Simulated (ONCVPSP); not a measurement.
# Ni: generating and testing an ONCV potential

Do these settings give a usable potential? It is generated, then checked for transferability, scattering, ghosts and hardness.

Method: ONCVPSP 4.0.1.1 (patched build), PBEsol, scalar-relativistic.

### 1 The design

Typed settings, in words:

| Quantity | Value |
| --- | --- |
| element | nickel (Ni, Z = 28) |
| type | optimised norm-conserving Vanderbilt (ONCV) |
| frozen core | [Ne] |
| valence charge | 18 |
| reference configuration | 3s2 3p6 3d8 (charge +2) |
| partial waves | 3s: rc 1.15 bohr, ncon 4, nbas 9, qcut 9 1/bohr, 2 projectors, debl 2.2 Ha; 3p: rc 0.90 bohr, ncon 4, nbas 8, qcut 12.1 1/bohr, 2 projectors, debl 1.1 Ha; 3d: rc 0.95 bohr, ncon 5, nbas 10, qcut 18.9 1/bohr, 2 projectors, debl 2.7 Ha |
| local potential | polynomial inside 0.80 bohr (lpopt 5, dvloc0 0 Ha) |
| core correction | Teter function, fcfact 6, rcfact 1.1 |

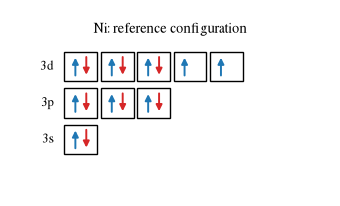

The outer shells as boxes. The arrows follow Hund's rule for the drawing; the calculation itself is spin-unpolarised.

### 2 The generation run

Contents of Ni.dat:

```
# ATOM AND REFERENCE CONFIGURATION
# atsym  z   nc   nv     iexc    psfile
  Ni 28.00    3    3  -116133      upf
#
#   n    l    f
    1    0    2.00
    2    0    2.00
    2    1    6.00
    3    0    2.00
    3    1    6.00
    3    2    8.00
#
# PSEUDOPOTENTIAL AND OPTIMIZATION
# lmax
    2
#
#   l,   rc,      ep,       ncon, nbas, qcut
    0    1.15    0.00    4    9    9.00
    1    0.90    0.00    4    8   12.10
    2    0.95    0.00    5   10   18.90
#
# LOCAL POTENTIAL
# lloc, lpopt,  rc(5),   dvloc0
    4    5    0.80    0.00
#
# VANDERBILT-KLEINMAN-BYLANDER PROJECTORs
# l, nproj, debl
    0    2    2.20
    1    2    1.10
    2    2    2.70
#
# MODEL CORE CHARGE
# icmod, fcfact, rcfact
    3    6.00    1.10
#
# LOG DERIVATIVE ANALYSIS
# epsh1, epsh2, depsh
   -6.00    5.00    0.04
#
# OUTPUT GRID
# rlmax, drl
    6.00    0.01
#
# TEST CONFIGURATIONS
# ncnf
    4
# nvcnf
#   n    l    f
    4
    3    0    2.00
    3    1    6.00
    3    2    8.00
    4    0    2.00
#
    4
    3    0    2.00
    3    1    6.00
    3    2    8.00
    4    0    1.00
#
    3
    3    0    2.00
    3    1    6.00
    3    2    7.00
#
    5
    3    0    2.00
    3    1    6.00
    3    2    7.00
    4    0    2.00
    4    1    1.00
#
```

Command:

```console
oncvpsp.x < Ni.dat > Ni.out
```

Output in Ni.out (without the consistency checks and plot data):

```text
ONCVPSP  (Optimized Norm-Conservinng Vanderbilt PSeudopotential)
scalar-relativistic version 4.0.1.1, modified

#   n    l    f        energy (Ha)
    1    0    2.00    -3.0223184E+02
    2    0    2.00    -3.6754968E+01
    2    1    6.00    -3.1733203E+01
    3    0    2.00    -4.7927446E+00
    3    1    6.00    -3.3412091E+00
    3    2    8.00    -1.0414751E+00

Reference configufation results
  iterations    28
  all-electron total energy (Ha)   -1.51825836D+03

Begin loop to  construct optimized pseudo wave functions
and semi-local pseudopoentials for all angular momenta

WARNING wellstate: negative energy specified for n= 4 l=  0
WARNING scattering state with energy  0.25000000
WARNING will be used for the first projector

   Wellstate for l =  0  n =  5
     eigenvalue =   0.2500
     asymptotic potential =   0.7500
     half-point radius =  3.2072

Calculating optimized projector #   1

 for l=   0

    Fraction of norm inside rc  0.918836
    Optimizing pswf for qcut=   9.02 a_B^-1,  ecut=  40.64 Ha
    Residual kinetic energy error=  7.04D-05 Ha

    Energy error per electron        Cutoff
         Ha          eV             Ha
         0.01000     0.27211       22.32
         0.00100     0.02721       32.23
         0.00010     0.00272       39.44
         0.00001     0.00027      162.72

Calculating optimized projector #   2

 for l=   0

    Fraction of norm inside rc  0.027748
    Optimizing pswf for qcut=   9.02 a_B^-1,  ecut=  40.64 Ha
    Residual kinetic energy error=  3.74D-05 Ha

    Energy error per electron        Cutoff
         Ha          eV             Ha
         0.01000     0.27211        9.11
         0.00100     0.02721       27.85
         0.00010     0.00272       37.12
         0.00001     0.00027       65.83

WARNING wellstate: negative energy specified for n= 4 l=  1
WARNING scattering state with energy  0.25000000
WARNING will be used for the first projector

   Wellstate for l =  1  n =  5
     eigenvalue =   0.2500
     asymptotic potential =   0.7500
     half-point radius =  4.0925

Calculating optimized projector #   1

 for l=   1

    Fraction of norm inside rc  0.700913
    Optimizing pswf for qcut=  12.08 a_B^-1,  ecut=  72.93 Ha
    Residual kinetic energy error=  3.05D-05 Ha

    Energy error per electron        Cutoff
         Ha          eV             Ha
         0.01000     0.27211       30.99
         0.00100     0.02721       38.26
         0.00010     0.00272       60.99
         0.00001     0.00027      161.10

Calculating optimized projector #   2

 for l=   1

    Fraction of norm inside rc  0.022183
    Optimizing pswf for qcut=  12.08 a_B^-1,  ecut=  72.93 Ha
    Residual kinetic energy error=  4.24D-06 Ha

    Energy error per electron        Cutoff
         Ha          eV             Ha
         0.01000     0.27211       22.01
         0.00100     0.02721       31.28
         0.00010     0.00272       38.97
         0.00001     0.00027       65.58

   Wellstate for l =  2  n =  5
     eigenvalue =   1.6585
     asymptotic potential =   2.1585
     half-point radius =  2.8584

Calculating optimized projector #   1

 for l=   2

    Fraction of norm inside rc  0.586147
    Optimizing pswf for qcut=  18.90 a_B^-1,  ecut= 178.58 Ha
    Residual kinetic energy error=  1.26D-07 Ha

    Energy error per electron        Cutoff
         Ha          eV             Ha
         0.01000     0.27211      101.64
         0.00100     0.02721      124.25
         0.00010     0.00272      142.49
         0.00001     0.00027      157.05

Calculating optimized projector #   2

 for l=   2

    Fraction of norm inside rc  0.043560
    Optimizing pswf for qcut=  18.90 a_B^-1,  ecut= 178.58 Ha
    Residual kinetic energy error=  1.06D-07 Ha

    Energy error per electron        Cutoff
         Ha          eV             Ha
         0.01000     0.27211       84.85
         0.00100     0.02721      112.34
         0.00010     0.00272      134.73
         0.00001     0.00027      152.64

Construct Vanderbilt / Kleinmman-Bylander projectors

B matrix Hermiticity error, ll=   0
   1   2   -5.0277E-04

  Orthonormal projector coefficients  1.7027E+01  2.9740E+00

B matrix Hermiticity error, ll=   1
   1   2   -3.5013E-04

  Orthonormal projector coefficients  8.4269E+00  1.4272E+00

B matrix Hermiticity error, ll=   2
   1   2   -2.6684E-04

  Orthonormal projector coefficients -1.8854E+01 -4.2297E+00

Model core correction analysis
  based on d2Exc/dn_idn_j

d2excae - all-electron derivatives

   -4.244427D-02   -3.955966D-02   -2.997500D-02
   -3.955984D-02   -3.807977D-02   -2.963774D-02
   -2.997534D-02   -2.963792D-02   -2.824718D-02

d2excps - pseudofunction derivatives with no core correction

   -4.845959D-02   -4.098574D-02   -3.349821D-02
   -4.098642D-02   -3.968212D-02   -3.304960D-02
   -3.349891D-02   -3.304974D-02   -3.053913D-02

rms 2nd derivative error    3.269106E-03

rmatch, rhocmatch    0.3625   72.9338

Teter function model core charge with specified parameters

d2excps - pseudofunction derivatives with core correction

   -4.096721D-02   -3.918988D-02   -3.233592D-02
   -3.918987D-02   -3.895031D-02   -3.243304D-02
   -3.233609D-02   -3.243320D-02   -2.997881D-02

rms 2nd derivative error    1.914451E-03

Pseudoatom total energy -169.075343

Diagnostic tests using Vanderbilt-Kleinman-Bylander pseudopotentials
  1 or more projectors used as specified by nproj input data

   l    rcore       rmatch      e in        delta e   norm test  slope test

   0   1.1568373   1.1919613  -4.7927446   0.0000027   1.0002111   1.0002051
   0   1.1568373   1.1919613   0.2500000   0.0000743   1.0003825   1.0003825

   1   0.9052219   0.9327064  -3.3412091  -0.0000389   1.0001973   1.0002523
   1   0.9052219   0.9327064   0.2500000   0.0000498   1.0004968   1.0004968

   2   0.9552936   0.9842984  -1.0414751  -0.0000033   1.0001372   1.0001314
   2   0.9552936   0.9842984   1.6585249  -0.0000267   1.0004137   1.0004137

 Testing for bound ghosts
   n   l    E NL Schr. Eq   E Basis Diag.   E Cutoff

   1   0       -4.792742       -4.792737    261.59

   2   1       -3.341248       -3.339791    369.11

   3   2       -1.041478       -1.021549    606.84

 Testing for highly-localized positive-energy ghosts
       l    <radius>/rc     E Basis Diag.   E Cutoff

Test configuration 0

   n   l     f        eae           eps        diff
   1   0  2.0000 -302.23184236
   2   0  2.0000  -36.75496809
   2   1  6.0000  -31.73320281
   3   0  2.0000   -4.79274460   -4.79274186    2.74D-06
   3   1  6.0000   -3.34120912   -3.34124804   -3.89D-05
   3   2  8.0000   -1.04147512   -1.04147843   -3.31D-06

    Total energies and differences
      AE_ref= -1.51825836D+03  AE_tst= -1.51825836D+03  dif=  0.00D+00
      PS_ref= -1.69075343D+02  PS_tst= -1.69075343D+02  dif=  3.41D-13
      PSP excitation error= -3.41D-13

Test configuration 1

   n   l     f        eae           eps        diff
   1   0  2.0000 -301.50409289
   2   0  2.0000  -36.04595739
   2   1  6.0000  -31.02262425
   3   0  2.0000   -4.07099776   -4.07152248   -5.25D-04
   3   1  6.0000   -2.61856205   -2.61899687   -4.35D-04
   3   2  8.0000   -0.32709799   -0.32690997    1.88D-04
   4   0  2.0000   -0.20809704   -0.20815282   -5.58D-05

    Total energies and differences
      AE_ref= -1.51825836D+03  AE_tst= -1.51923584D+03  dif= -9.77D-01
      PS_ref= -1.69075343D+02  PS_tst= -1.70053010D+02  dif= -9.78D-01
      PSP excitation error=  1.89D-04

Test configuration 2

   n   l     f        eae           eps        diff
   1   0  2.0000 -301.84076310
   2   0  2.0000  -36.37529413
   2   1  6.0000  -31.35257772
   3   0  2.0000   -4.40592003   -4.40620567   -2.86D-04
   3   1  6.0000   -2.95400625   -2.95428310   -2.77D-04
   3   2  8.0000   -0.65982914   -0.65971791    1.11D-04
   4   0  1.0000   -0.48425497   -0.48430854   -5.36D-05

    Total energies and differences
      AE_ref= -1.51825836D+03  AE_tst= -1.51889271D+03  dif= -6.34D-01
      PS_ref= -1.69075343D+02  PS_tst= -1.69709781D+02  dif= -6.34D-01
      PSP excitation error=  9.52D-05

Test configuration 3

   n   l     f        eae           eps        diff
   1   0  2.0000 -302.98356898
   2   0  2.0000  -37.52766068
   2   1  6.0000  -32.50392377
   3   0  2.0000   -5.52157176   -5.52370681   -2.14D-03
   3   1  6.0000   -4.06174897   -4.06232910   -5.80D-04
   3   2  7.0000   -1.72832343   -1.72793527    3.88D-04

    Total energies and differences
      AE_ref= -1.51825836D+03  AE_tst= -1.51688258D+03  dif=  1.38D+00
      PS_ref= -1.69075343D+02  PS_tst= -1.67699620D+02  dif=  1.38D+00
      PSP excitation error=  6.32D-05

Test configuration 4

psatom: WARNING lschvkbb convergence error n,l,iter=   3   1  51
ea(ii),et,emin,emax -1.325461E-01 -1.192915E-01 -1.192915E-01 -1.192915E-01
run_config: WARNING for fully non-local PS atom, stg. 2
 WARNING no output for configuration 5
```

Wall time 7.5 s (1 thread of Neoverse-N1, shared host).

The projector energies used in the s channel were -4.793, 0.250 Ha; the program set a typed value aside. The projector energies used in the p channel were -3.341, 0.250 Ha; the program set a typed value aside.

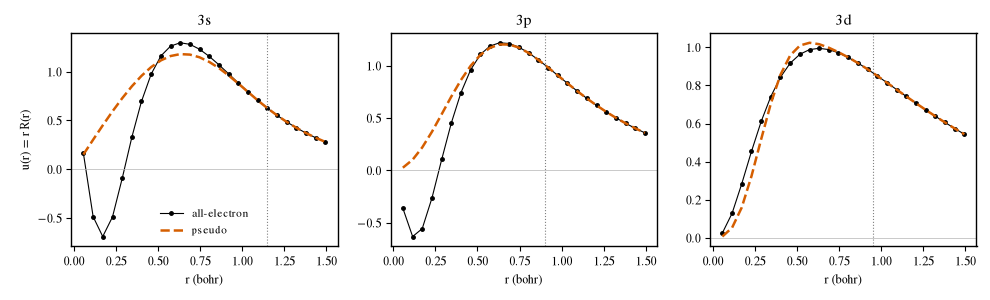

Bound waves of the atom and their pseudo partners (3s, 3p, 3d), with the matching radii dotted. The curves join 26 sampled radii, too few to resolve the innermost nodes.

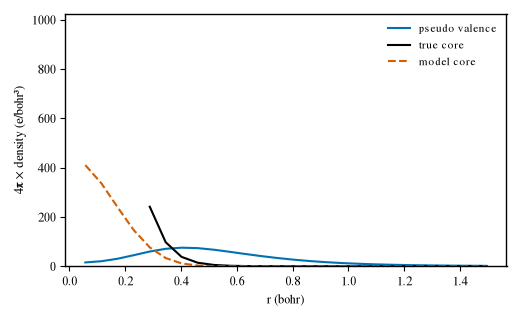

Valence density, true core and model core. The true core is left out near the nucleus, where the program caps it.

### 3 The configuration tests of the same run

1 test gave no usable energy difference (3s2 3p6 3d7 4s2 4p1).

Energies count from the reference configuration 3s2 3p6 3d8; the error is all-electron less pseudo.

| valence configuration | charge | ΔE all-electron (eV) | error AE − PS (meV) |
| --- | --- | --- | --- |
| 3s2 3p6 3d8 4s2 | 0 | -26.599 | +5.1 |
| 3s2 3p6 3d8 4s1 | +1 | -17.261 | +2.6 |
| 3s2 3p6 3d7 | +3 | 37.437 | +1.7 |

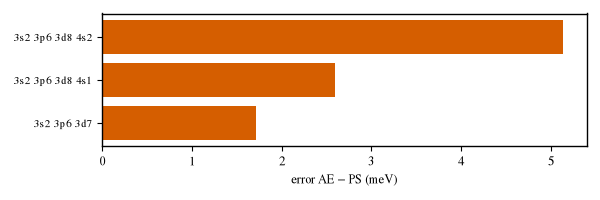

Error of the potential in each test configuration.

### 4 Scattering by logarithmic derivatives

Taken from the files of the generation run. The phase is arctan(r·R′/R) of the radial function R, unwrapped, with energies in Ha. A pole is an energy at which the radial function vanishes at the test radius. The pseudo phase is shifted by a multiple of π to meet the all-electron one at the reference energy. Levels narrower than the energy grid can be missing from the poles. The last column is the largest difference on the grid between −0.5 and +0.5 Ha.

| channel | radius (bohr) | reference (Ha) | poles AE | poles PS | window around the reference with phases within 0.05 rad (Ha) | largest difference near zero (rad) |
| --- | --- | --- | --- | --- | --- | --- |
| s | 1.17 | -4.79 | -3.75 | -3.75 | the whole range | 0.000 |
| p | 0.92 | -3.34 | 0.58 | 0.58 | the whole range | 0.000 |
| d | 0.97 | -1.04 | 1.65 | 1.65 | the whole range | 0.000 |

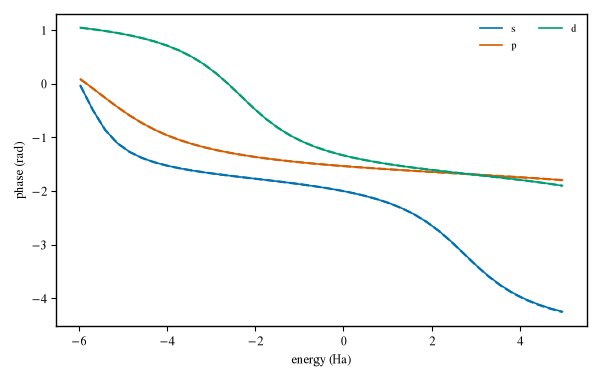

All-electron (solid) and pseudo (dashed) phases against energy.

### 5 Plane-wave cutoff and ghosts

Read off the output, the cutoffs (Ha) at which the residual kinetic energy of the hardest occupied pseudo-wave falls to 1 and 0.1 mHa per electron: 124 Ha and 142 Ha.

The program's own ghost test: no bound ghost flagged; no localised positive-energy state flagged.

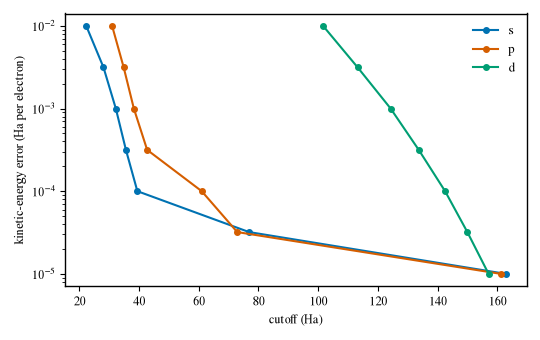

Convergence profile of the first projector's wave in each channel.

### 6 Outcome

```
                                                quantity                                            value
  cutoffs for 1 and 0.1 mHa per electron, occupied waves                                124 Ha and 142 Ha
                                            bound ghosts                                       none found
                                          GHOST(+) flags                               none at low energy
                            largest test error (AE − PS)  +5.1 meV, for 3s2 3p6 3d8 4s2 (1 test unsolved)
largest phase difference near zero energy, channels read                                        0.000 rad
 rms error of d²Exc/dn², without and with the model core                                3.27 and 1.91 mHa
                 projector energies reset by the program         s: -4.793, 0.250 Ha; p: -3.341, 0.250 Ha
```

**Reading.** The worst unpolarised test, 3s2 3p6 3d8 4s2, is off by 5.1 meV on 26.6 eV; by total energies transferability rates as good where solved. Of the tests 1 gave no usable energy difference, which is a warning in itself. The potential is very hard: the looser tolerance needs 124 Ha. At the looser tolerance the 3d wave is the slowest; 3p needs 38 Ha. No bound ghost shows below the valence levels. Near zero energy the phases of the channels with partial waves agree within 0.001 rad.
